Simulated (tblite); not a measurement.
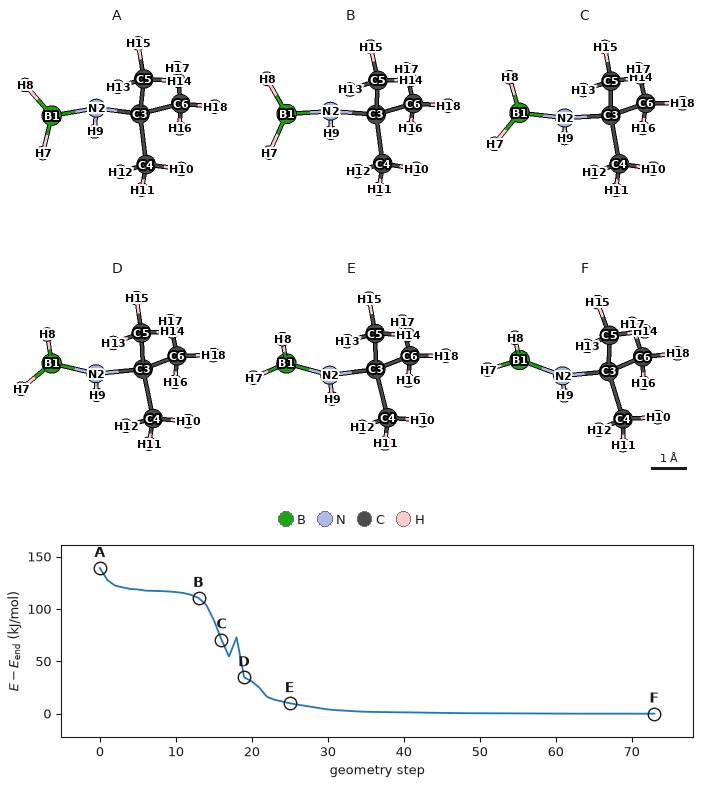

Frames of a relaxation of C4H12BN, marked on the history of the run. The picture is a ball-and-stick view, seen at a tilt.

Method: GFN2-xTB geometry optimisation, gas phase in tblite. 

Question: Describe the path.

Answer: H7 moves most after the best rigid fit: 1.79 Å. Largest moves by element: H 1.79 Å, N 0.49 Å, B 0.31 Å, C 0.29 Å. Near-neighbour distances that change, for instance: B1–N2 1.545 → 1.378 Å, N2–H9 1.041 → 1.011 Å, C3–C5 1.554 → 1.527 Å, C3–C4 1.563 → 1.536 Å. Among the angles between lasting bonds that change: B1–N2–C3 115.5° → 132.3°, B1–N2–H9 106.2° → 118.1°, N2–C3–C4 111.8° → 108.6°. Over 73 geometry steps the energy falls by 139.1 kJ/mol. Cost: 0.39 s on 1 thread of Arm Neoverse V1, with other jobs on the host. From step 0 to 13: H7 moves most (0.39 Å), energy −28.6 kJ/mol. From step 13 to 16: H7 moves most (0.53 Å), energy −39.7 kJ/mol. From step 16 to 19: H7 moves most (0.34 Å), energy −36.1 kJ/mol. From step 19 to 25: H7 moves most (0.34 Å), energy −24.7 kJ/mol. From step 25 to 73: H7 moves most (0.28 Å), energy −9.98 kJ/mol.

```tsv
step	E − E(0), kJ/mol
0	0.00
1	-11.47
2	-16.76
3	-18.46
4	-19.97
5	-20.42
6	-21.58
7	-21.77
8	-22.02
9	-22.35
10	-22.95
13	-28.59
17	-84.46
20	-108.27
23	-125.82
27	-131.62
30	-135.03
33	-136.56
37	-137.55
40	-137.85
43	-138.12
46	-138.45
50	-138.73
53	-138.80
56	-138.89
60	-139.02
63	-139.08
66	-139.10
70	-139.11
73	-139.11
```
